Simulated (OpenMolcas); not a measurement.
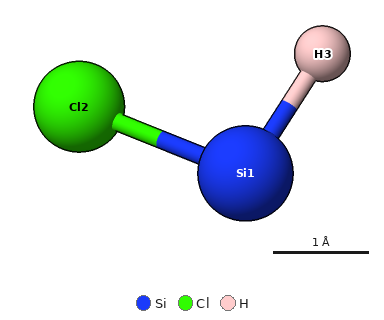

Fig. 1: The input geometry (ball-and-stick view, seen at a tilt; atoms are numbered from 1 in the order of the input). Bond lengths as drawn: Cl–Si 2.08 Å and H–Si 1.53 Å.

SiHCl: energy and gradient calculation

SiHCl, SMILES [SiH]Cl, computed with CASSCF/ANO-RCC-VDZP, DKH2 (OpenMolcas 26.06).

The geometry comes from this level: PBE0-D4/def2-TZVP.

**Input file**
```
&GATEWAY
  Coord
  3
  angstrom
  Si      -0.548300       0.570970      -0.233910
  Cl       1.275420       0.352820       0.736230
  H       -0.727130      -0.923790      -0.502320
  Basis = ANO-RCC-VDZP
  Group = NoSym

&SEWARD

&RASSCF
  FileOrb = $CurrDir/step2.RasOrb
  Spin = 1
  Nactel = 2 0 0
  Inactive = 15
  Ras2 = 2
  OrbListing = NoCore
  OrbAppear = Compact

&ALASKA
```

Command:
```bash
export MOLCAS_MEM=1860
pymolcas step12.inp > step12.log
```

**Log**
```
--- Start Module: gateway ---

                                              &GATEWAY

                       available to each process: 1.9 GB of memory, 1 thread

++    Symmetry information:
      ---------------------

                    Character Table for C1

                             E
                    a        1  x, y, xy, Rz, z, xz, Ry, yz, Rx, I
--

++    Basis set information:
      ----------------------

      Basis set label: SI.ANO-RCC...4S3P1D.

      Electronic valence basis set:
      ------------------
      Associated Effective Charge  14.000000 au
      Associated Actual Charge     14.000000 au
      Nuclear Model: Point charge

      Shell  nPrim  nBasis  Cartesian Spherical Contaminant
         s      17       4        X
         p      12       3        X
         d       5       1                 X

      Basis set label: CL.ANO-RCC...4S3P1D.

      Electronic valence basis set:
      ------------------
      Associated Effective Charge  17.000000 au
      Associated Actual Charge     17.000000 au
      Nuclear Model: Point charge

      Shell  nPrim  nBasis  Cartesian Spherical Contaminant
         s      17       4        X
         p      12       3        X
         d       5       1                 X

      Basis set label: H.ANO-RCC...2S1P.

      Electronic valence basis set:
      ------------------
      Associated Effective Charge   1.000000 au
      Associated Actual Charge      1.000000 au
      Nuclear Model: Point charge

      Shell  nPrim  nBasis  Cartesian Spherical Contaminant
         s       8       2        X
         p       4       1        X
--

++    Molecular structure info:
      -------------------------

                    ************************************************
                    **** Cartesian Coordinates / bohr, angstrom ****
                    ************************************************

     Center  Label                x              y              z                     x              y              z
        1      SI1             -1.036137       1.078977      -0.442026             -0.548300       0.570970      -0.233910
        2      CL2              2.410194       0.666733       1.391273              1.275420       0.352820       0.736230
        3      H3              -1.374077      -1.745710      -0.949247             -0.727130      -0.923790      -0.502320

                    ***************************************
                    *    InterNuclear Distances / bohr    *
                    ***************************************

               1 SI1           2 CL2           3 H3
    1 SI1      0.000000
    2 CL2      3.925319        0.000000
    3 H3       2.889694        5.061484        0.000000

                    *******************************************
                    *    InterNuclear Distances / angstrom    *
                    *******************************************

               1 SI1           2 CL2           3 H3
    1 SI1      0.000000
    2 CL2      2.077189        0.000000
    3 H3       1.529160        2.678422        0.000000
--

            Nuclear Potential Energy             68.83551598 au

--- Stop Module: gateway /rc=_RC_ALL_IS_WELL_ ---

--- Start Module: seward ---

                                              &SEWARD

                       available to each process: 1.9 GB of memory, 1 thread

               SEWARD will generate:
                  Multipole Moment integrals up to order  2
                  Kinetic Energy integrals
                  Nuclear Attraction integrals (point charge)
                  One-Electron Hamiltonian integrals
                  Velocity integrals
                  Relativistic Douglas-Kroll-Hess integrals:
                    - Parametrization         : EXP
                    - DKH order of Hamiltonian: 2
                    - DKH order of Properties : 0
                         - multipole moment operators
                         - electric potential operators
                         - contact operators
                  Orbital angular momentum around (  0.8429   0.8091   0.5524 )
                  Velocity quadrupole around (  0.8429   0.8091   0.5524 )
                  Atomic mean-field integrals
                  Two-Electron Repulsion integrals

                   Integrals are discarded if absolute value <: 1.00E-14
                   Integral cutoff threshold is set to       <: 1.00E-16

            Nuclear Potential Energy             68.83551598 au

      Basis set specifications :
      Symmetry species         a
      Basis functions           41

--- Stop Module: seward /rc=_RC_ALL_IS_WELL_ ---
--- Module seward spent 1 second ---

--- Start Module: rasscf ---

                                              &RASSCF

                       available to each process: 1.9 GB of memory, 1 thread

      Header of the ONEINT file:
      --------------------------

      OrdInt status: non-squared

      Cartesian coordinates in angstrom:
      -----------------------------------------------------
      No.  Label        X            Y            Z
      -----------------------------------------------------
       1   SI1       -0.54830000   0.57097000  -0.23391000
       2   CL2        1.27542000   0.35282000   0.73623000
       3   H3        -0.72713000  -0.92379000  -0.50232000
      -----------------------------------------------------
      Nuclear repulsion energy =   68.83551598

++    Wave function specifications:
      -----------------------------

      Number of closed shell electrons          30
      Number of electrons in active shells       2
      Max number of holes in RAS1 space          0
      Max nr of electrons in RAS3 space          0
      Number of inactive orbitals               15
      Number of active orbitals                  2
      Number of secondary orbitals              24
      Spin quantum number                      0.0
      State symmetry                             1
--

++    Orbital specifications:
      -----------------------

      Symmetry species                           1
                                                 a
      Frozen orbitals                            0
      Inactive orbitals                         15
      Active orbitals                            2
      RAS1 orbitals                              0
      RAS2 orbitals                              2
      RAS3 orbitals                              0
      Secondary orbitals                        24
      Deleted orbitals                           0
      Number of basis functions                 41
--

++    CI expansion specifications:
      ----------------------------

      Number of CSFs                             3
      Number of spin combinations                3
      Number of determinants                     4
      Number of root(s) required                 1
      Root chosen for geometry opt.              1
      CI root used                               1

      highest root included in the CI            1
      max. size of the explicit Hamiltonian      3
--

++    Optimization specifications:
      ----------------------------

      RASSCF algorithm: Conventional
      Maximum number of macro iterations       200
      Maximum number of SX iterations          100
      Threshold for RASSCF energy            1.000E-08
      Threshold for max MO rotation          1.000E-01
      Threshold for max BLB element          1.000E-04
      Level shift parameter                  5.000E-01
      Make Quasi-Newton update
--

      The MO-coefficients are taken from the file:
      step2.RasOrb
      Title: RASSCF average (pseudo-natural) orbitals

      Total molecular charge    0.00

      ************************************************************************************************************************
      *                                            Wave function control section                                             *
      ************************************************************************************************************************

                                         RASSCF iterations: Energy and convergence statistics
                                         ----------------------------------------------------

          iter iter root      energy       change     param      element    value   shift minimum  type update hh:mm:ss
 Nr of preliminary CI iterations:   1
        1   1    3    1  -751.05678691    0.00E+00   6.03E-05   16  34 1 -2.61E-05   0.04   0.00    SX    NO    0:00:00
        2   1    3    1  -751.05678691   -3.52E-09   5.59E-05   16  34 1 -1.04E-05   0.04   0.00    SX    NO    0:00:00
        3   1    4    1  -751.05678691   -1.16E-09  -5.70E-05   16  34 1 -5.40E-06   0.04   0.00    SX    NO    0:00:00
        4   1    4    1  -751.05678691   -1.23E-09  -7.97E-05   16  20 1  4.08E-06   0.04   0.00    SX    NO    0:00:00
      Convergence after  4 iterations
        5   1    4    1  -751.05678692   -1.85E-09  -7.97E-05   11  17 1  4.68E-06   0.04   0.00    SX    NO    0:00:00

      ************************************************************************************************************************
                                                      Wave function printout:
                       occupation of active orbitals, and spin coupling of open shells (u,d: Spin up or down)
      ************************************************************************************************************************

      Note: transformation to natural orbitals
      has been made, which may change the order of the CSFs.

      printout of CI-coefficients larger than  0.05 for root  1
      energy=    -751.056787
      conf/sym  11     Coeff  Weight
             1  20   0.99707 0.99415
             3  02  -0.07648 0.00585

      Natural orbitals and occupation numbers for root  1
      sym 1:   1.988301   0.011699

      ************************************************************************************************************************
      *                                                    Final results                                                     *
      ************************************************************************************************************************

++    Final optimization conditions:
      ------------------------------

      Average CI energy                            -751.05678692
      RASSCF energy for state  1                   -751.05678692
      Super-CI energy                                -0.00000000
      RASSCF energy change                           -0.00000000
      Max change in MO coefficients              -9.969E-05
      Max non-diagonal density matrix element    -7.971E-05
      Maximum BLB matrix element                  4.682E-06
      (orbital pair  11,  17 in symmetry   1)
      Norm of electronic gradient            1.055E-05
--

      Final state energy(ies):
      ------------------------

::    RASSCF root number  1 Total energy:   -751.05678692

++    Molecular orbitals:
      -------------------

      Pseudonatural active orbitals and approximate occupation numbers

      MOLECULAR ORBITALS FOR SYMMETRY SPECIES 1: a

      INDEX  ENERGY  OCCUPATION COEFFICIENTS ...
          1 -105.2025    2.0000
                19 CL2    1s     ( 1.0000)
          2  -69.0090    2.0000
                 1 SI1    1s     ( 1.0000)
          3  -10.6254    2.0000
                20 CL2    2s     ( 0.9995)
          4   -8.0273    2.0000
                23 CL2    2px    ( 0.8776)  26 CL2    2py    (-0.1132)  29 CL2    2pz    ( 0.4658)
          5   -8.0255    2.0000
                23 CL2    2px    (-0.4765)  29 CL2    2pz    ( 0.8735)
          6   -8.0247    2.0000
                26 CL2    2py    ( 0.9885)  29 CL2    2pz    ( 0.1416)
          7   -6.2127    2.0000
                 2 SI1    2s     ( 0.9995)
          8   -4.2874    2.0000
                 5 SI1    2px    (-0.4767)  11 SI1    2pz    ( 0.8734)
          9   -4.2873    2.0000
                 5 SI1    2px    ( 0.8496)   8 SI1    2py    ( 0.2029)  11 SI1    2pz    ( 0.4869)
         10   -4.2849    2.0000
                 5 SI1    2px    (-0.2258)   8 SI1    2py    ( 0.9739)
         11   -1.1075    2.0000
                 3 SI1    3s     ( 0.1013)  21 CL2    3s     ( 0.9282)
         12   -0.6780    2.0000
                 3 SI1    3s     (-0.5870)  21 CL2    3s     ( 0.3073)  24 CL2    3px    ( 0.3663)  30 CL2    3pz    ( 0.2002)
                37 H3     1s     (-0.3139)
         13   -0.5237    2.0000
                 6 SI1    3px    (-0.1807)   9 SI1    3py    (-0.2613)  12 SI1    3pz    (-0.1284)  21 CL2    3s     ( 0.1207)
                24 CL2    3px    ( 0.4417)  27 CL2    3py    (-0.5214)  30 CL2    3pz    ( 0.1816)  37 H3     1s     ( 0.3195)

         14   -0.4746    2.0000
                 3 SI1    3s     ( 0.2783)   6 SI1    3px    (-0.1938)  12 SI1    3pz    (-0.1005)  24 CL2    3px    ( 0.3973)
                27 CL2    3py    ( 0.7268)  30 CL2    3pz    ( 0.3000)  37 H3     1s     ( 0.1929)
         15   -0.3494    2.0000
                 3 SI1    3s     (-0.6873)   6 SI1    3px    ( 0.2213)   9 SI1    3py    (-0.5461)  24 CL2    3px    (-0.2110)
                27 CL2    3py    ( 0.4208)  37 H3     1s     ( 0.3881)
         16   -0.4785    1.9883
                12 SI1    3pz    ( 0.1340)  24 CL2    3px    (-0.4452)  30 CL2    3pz    ( 0.8153)
         17    0.3164    0.0117
                 6 SI1    3px    (-0.1885)  12 SI1    3pz    ( 0.3458)  16 SI1    3d0    ( 0.1454)  17 SI1    3d1+   ( 0.1132)
                24 CL2    3px    ( 0.1380)  25 CL2    4px    (-0.2369)  30 CL2    3pz    (-0.2528)  31 CL2    4pz    ( 0.4339)
                34 CL2    3d0    (-0.3599)  35 CL2    3d1+   (-0.2774)  36 CL2    3d2+   ( 0.2184)
         18    0.1122    0.0000
                 6 SI1    3px    ( 1.0138)   7 SI1    4px    ( 0.3735)   9 SI1    3py    ( 0.5159)  10 SI1    4py    ( 0.1760)
                12 SI1    3pz    ( 0.6121)  13 SI1    4pz    ( 0.2239)  20 CL2    2s     (-0.1650)  21 CL2    3s     (-0.7272)
                22 CL2    4s     (-0.2039)  24 CL2    3px    ( 0.4698)  25 CL2    4px    ( 0.2117)  27 CL2    3py    (-0.1589)
                30 CL2    3pz    ( 0.2382)  31 CL2    4pz    ( 0.1075)  37 H3     1s     ( 0.6669)  38 H3     2s     ( 0.4711)

         19    0.1307    0.0000
                 2 SI1    2s     (-0.3351)   3 SI1    3s     (-1.5410)   4 SI1    4s     (-0.4045)   6 SI1    3px    (-0.3506)
                 7 SI1    4px    (-0.1550)   9 SI1    3py    ( 1.0527)  10 SI1    4py    ( 0.3655)  18 SI1    3d2+   ( 0.1209)
                21 CL2    3s     ( 0.3185)  22 CL2    4s     ( 0.1081)  24 CL2    3px    (-0.3775)  25 CL2    4px    (-0.1507)
                30 CL2    3pz    (-0.2128)  37 H3     1s     ( 1.4679)  38 H3     2s     ( 1.2396)
--

      Von Neumann Entropy (Root   1) =  0.05180

      Mulliken population analysis for root number:  1
      -----------------------------------------------

++    Molecular charges:
      ------------------

      Mulliken charges per centre and basis function type
      ---------------------------------------------------

                SI1     CL2     H3
      1s       2.0000  2.0000  1.1066
      2s       1.9986  1.9994 -0.0202
      2px      2.0002  2.0000 -0.0001
      2pz      2.0001  2.0000  0.0004
      2py      1.9998  2.0000  0.0191
      3s       1.6930  1.9426  0.0000
      3px      0.4251  1.6109  0.0000
      3pz      0.1970  1.7671  0.0000
      3py      1.0505  1.9508  0.0000
      4s      -0.0024 -0.0022  0.0000
      3d2+     0.1015  0.0114  0.0000
      3d1+     0.0474  0.0128  0.0000
      3d0      0.0433  0.0058  0.0000
      3d1-     0.0195  0.0025  0.0000
      3d2-     0.0373  0.0077  0.0000
      4px      0.0108 -0.0109  0.0000
      4pz     -0.0005  0.0008  0.0000
      4py     -0.0067 -0.0190  0.0000
      Total   13.6146 17.2797  1.1057

      N-E      0.3854 -0.2797 -0.1057

      Total electronic charge=   32.000000

      Total            charge=   -0.000000
--

      Expectation values of various properties for root number:  1
      -----------------------------------------------------------

++    Molecular properties:
      ---------------------

      Charge (e):
                      =   -0.0000
      Dipole Moment (debye):
      Origin of the operator (angstrom)=    0.4461    0.4281    0.2923
                   X= -1.1225E+00               Y= -2.5901E-01               Z= -6.4207E-01           Total=  1.3188E+00
      Quadrupole Moment (debye*angstrom):
      Origin of the operator (angstrom)=    0.4461    0.4281    0.2923
                  XX= -2.6554E+01              XY=  1.1304E+00              XZ= -9.5910E-01              YY= -2.9267E+01
                  YZ=  7.8730E-02              ZZ= -2.5074E+01
      In traceless form (debye*angstrom)
                  XX=  6.1653E-01              XY=  1.6955E+00              XZ= -1.4386E+00              YY= -3.4532E+00
                  YZ=  1.1809E-01              ZZ=  2.8367E+00
--

      LoProp population analysis for root number:  1
      -----------------------------------------------

++    LoProp analysis:
      ----------------

++    Static properties:
      ------------------

      LoProp Charges per center

                   SI1      CL2      H3
      Nuclear     14.0000  17.0000   1.0000
      Electronic -13.5755 -17.2910  -1.1334

      Total        0.4245  -0.2910  -0.1334
--

      Natural Bond Order analysis for root number:  1

++    Natural Bond Order analysis
      ---------------------------
      Based on LoProp computed density
      -------------------------------------------------------------------------------------
      Atom A       Atom B       Bond Order
      -------------------------------------------------------------------------------------
      NBO located      0.995 non-bonded electrons on atom SI1
      NBO located      1.000 non-bonded electrons on atom SI1
      NBO located      0.999 non-bonded electrons on atom SI1
      NBO located      1.000 non-bonded electrons on atom SI1
      NBO located      0.999 non-bonded electrons on atom SI1
      NBO located      0.970 non-bonded electrons on atom CL2
      NBO located      1.000 non-bonded electrons on atom CL2
      NBO located      1.000 non-bonded electrons on atom CL2
      NBO located      1.000 non-bonded electrons on atom CL2
      NBO located      1.000 non-bonded electrons on atom CL2
      NBO located      1.000 non-bonded electrons on atom CL2
      The remaining    5.588 electrons are to be considered as diffuse
--

--

      Average orbitals are written to the RASORB file
      Natural orbitals for root   1 are written to the RASORB.1 file
      Spin density orbitals for root   1 are written to the SPDORB.1 file

--- Stop Module: rasscf /rc=_RC_ALL_IS_WELL_ ---
--- Module rasscf spent 1 second ---

--- Start Module: alaska ---

                                              &ALASKA

                       available to each process: 1.9 GB of memory, 1 thread

                     Threshold for contributions to the gradient: 1.000E-07

                    ********************************************
                    * Symmetry Adapted Cartesian Displacements *
                    ********************************************

           Irreducible representation : a
           Basis function(s) of irrep: x, y, xy, Rz, z, xz, Ry, yz, Rx, I

 Basis Label        Type   Center Phase
   1   SI1          x         1     1
   2   SI1          y         1     1
   3   SI1          z         1     1
   4   CL2          x         2     1
   5   CL2          y         2     1
   6   CL2          z         2     1
   7   H3           x         3     1
   8   H3           y         3     1
   9   H3           z         3     1

                     No automatic utilization of translational and rotational invariance of the energy is employed.

 Conventional ERI gradients!

 **************************************************
 *              Molecular gradients               *
 **************************************************

  Irreducible representation: a
 ------------------------------------------------------------------------------------------
                              X                       Y                       Z
 ------------------------------------------------------------------------------------------
  SI1               7.29874552763121E-03    5.09734237984372E-03    4.56460847432538E-03
  CL2              -7.62218956320559E-03    1.32402023398370E-04   -4.14340985124273E-03
  H3                3.23444035605691E-04   -5.22974440324830E-03   -4.21198623076324E-04
 ------------------------------------------------------------------------------------------

--- Stop Module: alaska /rc=_RC_ALL_IS_WELL_ ---
--- Module alaska spent 4 seconds ---

.##################.
.# Happy landing! #.
.##################.

    Timing: Wall=7.26 User=6.41 System=0.78
```

**Results in brief**

| quantity | value |
| --- | --- |
| outcome | converged |
| total energy | −751.056787 hartree |
| CASSCF energy | −751.056787 hartree |
| basis functions | 41 |
| largest force | 0.514 eV/Å |
| hardware | 1 thread of AMD EPYC (Zen 3), 128 GiB of memory available, shared host |
| wall time | 7.5 s |
| peak memory | 0.38 GiB |
